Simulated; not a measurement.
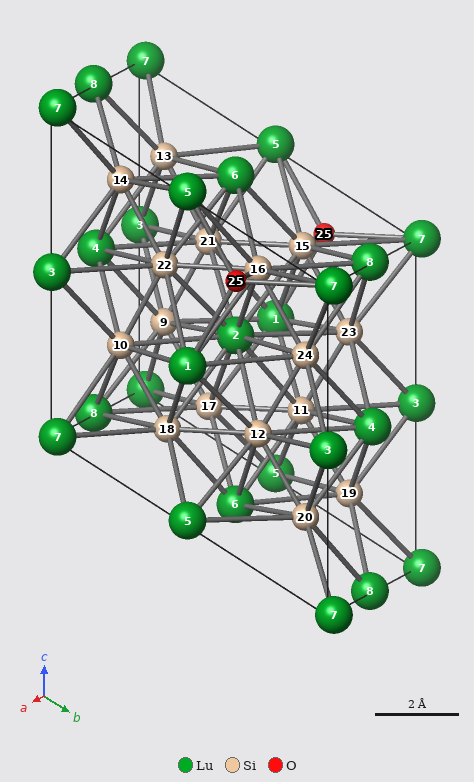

Fig. 1: The structure as given in the input (ball-and-stick view of the cell of the calculation, seen slightly off an axis; atoms are numbered from 1 in the order of the input). An atom can appear more than once, as a periodic image.

## Single-point calculation, with input and output: Lu₈Si₁₆O (part 1 of 2)

- system: Lu₈Si₁₆O (defect cell, 25 atoms in the cell)
- method: DFT, r2SCAN, plane waves, PAW, no spin polarisation

Figures and captions count atoms from 1; the log counts them from 0 in places.

### What the program printed
```
Engine: dft, aarch64-unknown-linux-gnu
Pseudopotentials: kind: paw
Pseudopotential: Lu, paw, valence charge 25, recommended cutoff 500 eV (meta_gga), Lu.paw
Pseudopotential: Si, paw, valence charge 4, recommended cutoff 500 eV (meta_gga), Si.paw
Pseudopotential: O, paw, valence charge 6, recommended cutoff 500 eV (meta_gga), O.paw
Functional definition: r2SCAN
  parameter k0 = 0.174
  parameter k1 = 0.065
  parameter a1 = 4.9479
  exchange = r2scan_x(k0 = k0, k1 = k1, a1 = a1)
  correlation = r2scan_c
Crystal: 25 atoms, lattice volume = 420.781 Å³
Basis set: ecut = 500 eV, 10653 PW (Γ), exchange–correlation on 162×180×180 points (8 copies of the dense FFT grid, shifted against one another)
Bands: 162, of which v1, the nominal top of the filled ones, is band 135 counted from 1 (134 counted from 0)
Symmetry: 1 space group operations
Space group: P1 (ITA 1), of the structure as read, at distance tolerance 7.5e-5 Å
k-points: 14 of 27 (time reversal used)
Non-local potential: Lu, projectors of the file, l = 0: 3, l = 1: 2, l = 2: 2, l = 3: 3
Non-local potential: Si, projectors of the file, l = 0: 2, l = 1: 2, l = 2: 2
Non-local potential: O, projectors of the file, l = 0: 2, l = 1: 2, l = 2: 1
PAW form: soft (Blöchl's): semilocal exchange-correlation on the pseudo side does not see the compensation charge
PAW frozen core: Lu, regenerated for the run's functional (the file was generated under x = pbe(κ = 0.804, μ = 0.2195149727645171), c = pbe(β = 0.06672455060314922))
PAW frozen core: Si, regenerated for the run's functional (the file was generated under x = pbe(κ = 0.804, μ = 0.2195149727645171), c = pbe(β = 0.06672455060314922))
PAW frozen core: O, regenerated for the run's functional (the file was generated under x = pbe(κ = 0.804, μ = 0.2195149727645171), c = pbe(β = 0.06672455060314922))
PAW one-centre angular grid: Lu, 974 points (default); XC on 160 Gauss nodes
PAW one-centre angular grid: Si, 302 points (default); XC on 160 Gauss nodes
PAW one-centre angular grid: O, 302 points (default); XC on 160 Gauss nodes
Initial density: superposition of atomic densities (neutral atoms: chi_scale 0, normalization atom), corrected by the library's trained network
Initial wavefunctions: pseudopotential atomic-orbital guess
Functional: x = r2scan, c = r2scan; τ floored in thin density (d = 2e-4 eV/Å³)
SCF iter   1: F=—  HF=-128753.427067 eV  |F-HF|=—  |Δ(HF+E_count)|=         —  Δρ=9.95e-3  dr2=4.47e-1  dr2_τ=3.68e-1  ethr=1.77e-3  ⟨swp⟩=6.9  Hψ=10171  notcnv=0  defer=42
preconditioner: auto → Resta (q_TF=auto, 2.534 Å⁻¹)  ε∞=6.5  [insulator: Δε(μ)=0.141 eV  Ē_g=12.335 eV  σ=0.050 eV  W_gap=0.54  n_scr=130 (ndim 8)  ℏωp=28.9 eV  f_vac=0.000  D(μ)=14.93/eV (n_scr^D=130)  ε∞_Penn≈6.5]
SCF iter   2: F=—  HF=-128753.767333 eV  |F-HF|=—  |Δ(HF+E_count)|=   3.40e-1  Δρ=6.87e-3  dr2=1.18e-1  dr2_τ=2.87e-2  ethr=1.65e-4  ⟨swp⟩=3.0  Hψ=4696  notcnv=0  defer=281
SCF iter   3: F=—  HF=-128753.643203 eV  |F-HF|=—  |Δ(HF+E_count)|=   1.24e-1  Δρ=3.59e-3  dr2=3.71e-2  dr2_τ=1.11e-3  ethr=4.37e-5  ⟨swp⟩=2.1  Hψ=4509  notcnv=0  defer=196
automatic band count: iteration 3 solves 156 bands in place of 162: the levels show a gap, and the empty bands left out lie too high to hold charge; the band table lists the bands solved (type scf.n_extra_bands for more)
SCF iter   4: F=—  HF=-128753.644262 eV  |F-HF|=—  |Δ(HF+E_count)|=   1.06e-3  Δρ=8.85e-4  dr2=2.99e-3  dr2_τ=3.87e-4  ethr=1.37e-5  ⟨swp⟩=2.0  Hψ=3841  notcnv=0  defer=196
SCF iter   5: F=—  HF=-128753.644623 eV  |F-HF|=—  |Δ(HF+E_count)|=   3.61e-4  Δρ=3.31e-4  dr2=4.62e-4  dr2_τ=4.91e-5  ethr=1.11e-6  ⟨swp⟩=2.0  Hψ=3819  notcnv=0  defer=196
SCF iter   6: F=—  HF=-128753.644431 eV  |F-HF|=—  |Δ(HF+E_count)|=   1.92e-4  Δρ=1.50e-4  dr2=7.96e-5  dr2_τ=7.70e-6  ethr=1.71e-7  ⟨swp⟩=2.0  Hψ=3883  notcnv=0  defer=196
SCF iter   7: F=—  HF=-128753.644891 eV  |F-HF|=—  |Δ(HF+E_count)|=   4.60e-4  Δρ=6.69e-5  dr2=1.48e-5  dr2_τ=1.01e-6  ethr=2.95e-8  ⟨swp⟩=2.0  Hψ=3840  notcnv=0  defer=196
SCF iter   8: F=—  HF=-128753.644903 eV  |F-HF|=—  |Δ(HF+E_count)|=   1.20e-5  Δρ=3.06e-5  dr2=3.81e-6  dr2_τ=3.63e-7  ethr=5.49e-9  ⟨swp⟩=2.0  Hψ=3883  notcnv=0  defer=196
SCF iter   9: F=—  HF=-128753.644903 eV  |F-HF|=—  |Δ(HF+E_count)|=   2.07e-7  Δρ=7.64e-6  dr2=2.41e-7  dr2_τ=1.39e-8  ethr=1.41e-9  ⟨swp⟩=2.0  Hψ=3883  notcnv=0  defer=196
SCF iter  10: F=—  HF=-128753.644904 eV  |F-HF|=—  |Δ(HF+E_count)|=   9.58e-8  Δρ=5.47e-6  dr2=1.10e-7  dr2_τ=1.15e-8  ethr=3.70e-11  ⟨swp⟩=12.2  Hψ=11218  notcnv=0
SCF iter  11: F=-128753.644903 eV  HF=-128753.644903 eV  |F-HF|=8.80e-9  |Δ(HF+E_count)|=   9.22e-8  Δρ=2.55e-6  dr2=2.34e-8  dr2_τ=1.36e-9  ethr=3.70e-11  ⟨swp⟩=4.4  Hψ=7902  notcnv=0
SCF 1 converged in 11 iterations: F = -128753.644903 eV  dr2 = 2.34e-8
  greatest PAW one-centre occupation: 0.996 electrons in one spin orbital (limit 2), on the Lu atom at site 1 (counted from 0), in its partial waves of l = 0
```

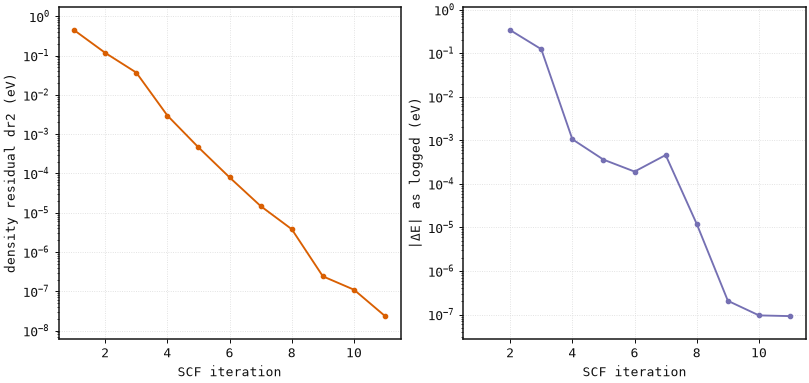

Fig. 2: Convergence of the self-consistent field: density residual dr2 and size of the energy change against the SCF iteration. The residual falls at every step.

```
SCF converged after 11 iterations
Free energy (F): -128753.644903 eV
Harris-Foulkes:  -128753.644903 eV  (|F-HF|=8.80e-9)
Internal energy: -128753.626453 eV  (E = F + TS)
E sigma→0 (E₀):  -128753.635678 eV
Entropy (-TS):   -0.018450 eV (-0.738 meV/atom)
Fermi energy:    14.126242 eV
--- Per-component energies (eV) ---
  E_band       = 365.507039
  E_kinetic    = 4244.750117
  E_local      = -59302.239395  (includes V_loc(G=0)·N_el)
  E_nonlocal   = 4988.313917
  E_hartree    = 25359.790088
  E_xc         = -2645.753794
  E_vxc        = -3287.079021  (∫ρ·V_xc dr)
  E_paw        = -67534.184645  (= ΣΔE_a)
  E_vpaw       = 2834.105582  (= ΣTr[D̂ρ^β])
  E_aug_tail   = 0.000028  (compensation charges beyond the density's cutoff)
  E_vtau       = 168.060686  (kinetic-family band-sum trace: ∫τ·v_τ [+ j·A + Jᵃ·Aᵃ] dr)
  E_ewald      = -33868.468085
  E_core_change = 4.165316  (= ΣΔE_core)
  E_smearing   = -0.018450  (= −TS)
  E_closure    = 0.000000  (closes the sum)
  Σ components = -128753.644903   (vs F -128753.644903, Δ=0.00e0)
--- Forces (eV/Å), atoms counted from 1 ---
  atom   1  Lu    -0.01343329    -0.00756918    -0.00028395
  atom   2  Lu     0.02090887     0.01210086    -0.00015084
  atom   3  Lu    -0.00350879    -0.00196994    -0.00078488
  atom   4  Lu     0.00111585     0.00157384     0.00002387
  atom   5  Lu     0.01349718    -0.00697396    -0.00041873
  atom   6  Lu    -0.02052848     0.01290200     0.00028037
  atom   7  Lu     0.00183205     0.01510642    -0.00043541
  atom   8  Lu     0.00062437    -0.02490812     0.00089430
  atom   9  Si    -0.01155794     0.00628305     0.00755134
  atom  10  Si    -0.00896165     0.00479321    -0.00704194
  atom  11  Si    -0.00063384    -0.01284519     0.00723187
  atom  12  Si    -0.00048201    -0.01033101    -0.00688466
  atom  13  Si     0.01191614     0.00696524     0.00850628
  atom  14  Si     0.00898504     0.00506157    -0.00768657
  atom  15  Si    -0.00213541    -0.00100429     0.25067893
  atom  16  Si    -0.00100206     0.00044975    -0.24797564
  atom  17  Si     0.00017111    -0.00050965     0.05456723
  atom  18  Si     0.00024765     0.00019865    -0.05665508
  atom  19  Si    -0.03783877    -0.02143961    -0.02655531
  atom  20  Si    -0.03966217    -0.02238751     0.02554932
  atom  21  Si     0.00013539     0.04408404    -0.02876800
  atom  22  Si     0.00090754     0.04409415     0.02833741
  atom  23  Si     0.03885839    -0.02220162    -0.02886446
  atom  24  Si     0.04004751    -0.02177002     0.02861126
  atom  25  O      0.00145410     0.00103105     0.00029705
  max |Σ_I F_I| component: 9.57e-4 eV/Å
--- Band table (eV; the first three rows and the last of 14) ---
  k-point 0: bands = ["-44.0382", "-44.0358", "-44.0356", "-43.9667", "-43.9588", "-43.9570", "-43.9567", "-43.9164", "-14.2770", "-14.1965", "-14.1849", "-14.1847", "-14.1693", "-14.1693", "-14.1196", "-14.1167", "-14.1164", "-14.1143", "-14.1141", "-14.1092", "-14.1091", "-14.0549", "-14.0548", "-14.0499", "-14.0294", "-14.0291", "-14.0042", "-14.0042", "-14.0009", "-13.9880", "-13.9879", "-13.9406", "-8.3971", "0.7580", "1.6138", "2.6875", "3.2812", "3.2813", "3.4531", "3.4532", "3.5779", "4.1104", "4.1106", "4.5677", "4.9103", "5.7077", "5.7078", "7.0806", "7.0979", "7.0979", "7.3616", "8.6007", "8.6357", "8.6358", "8.6793", "8.6794", "8.7129", "8.7481", "8.7495", "8.7496", "8.7511", "8.7512", "8.7542", "8.7542", "8.7610", "8.7621", "8.7665", "8.7667", "8.7673", "8.7695", "8.7736", "8.7737", "8.7750", "8.7816", "8.7817", "8.7993", "8.7994", "8.8023", "8.8025", "8.8033", "8.8043", "8.8061", "8.8061", "8.8072", "8.8136", "8.8168", "8.8169", "8.8169", "8.8181", "8.8214", "8.8229", "8.8251", "8.8253", "8.8292", "8.8293", "8.8314", "8.8315", "8.8349", "8.8349", "8.8391", "8.8498", "8.8514", "8.8548", "8.8548", "8.8613", "8.8613", "8.8637", "8.9263", "8.9265", "8.9605", "9.6874", "9.7163", "9.7166", "9.8631", "9.8852", "9.8854", "10.0159", "10.0169", "10.6300", "10.7956", "10.7960", "11.1081", "11.1082", "11.3390", "11.3392", "11.7735", "11.9269", "11.9272", "12.0124", "12.4455", "12.4459", "12.6292", "12.8654", "13.6633", "13.6637", "13.7897", "13.9378", "14.6015", "14.7401", "14.7403", "15.0664", "15.0664", "15.5680", "15.5683", "16.2041", "16.2043", "16.2255", "16.3851", "16.9889", "17.0761", "17.0764", "17.0975", "17.1119", "17.1125", "17.2358", "17.3404"]
```

Timing: the run behind this (25 atoms in its input) needed 38 s of wall time on 8 threads of Arm Neoverse V2, with a peak memory of 4.2 GiB. Launch command: `dft run input.yaml --threads 8 --pin off --max-ram 14336MiB --backend cpu --events-out ev --progress --plain --runs-dir out`. The host was shared, so the time is rough. The program was a development build.
